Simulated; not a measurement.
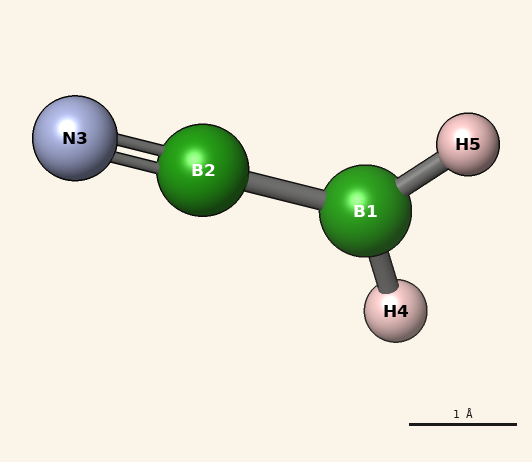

The view is orthographic, and the bar gives the scale. The species has charge −1 and is a spin singlet. The geometry was computed by an optimisation with PBE0-D4/def2-TZVPD. No frequency run is at hand to confirm it as a minimum.

Reconstruct the coordinates (Å) as seen: x to the right, y up, z towards the viewer, origin at the mean of the atomic positions.

```xyz
5
B2H2N
B    0.60  -0.15  -0.16
B   -0.93   0.23   0.24
N   -2.12   0.53   0.55
H    0.88  -1.09  -0.87
H    1.56   0.47   0.23
```

Run time: the PBE0-D4/def2-TZVPD relaxation behind this (5 atoms in its input) took 8.5 s of wall time on 2 threads of Arm Neoverse V2. The host was shared, so the time is rough. The program was a development build.
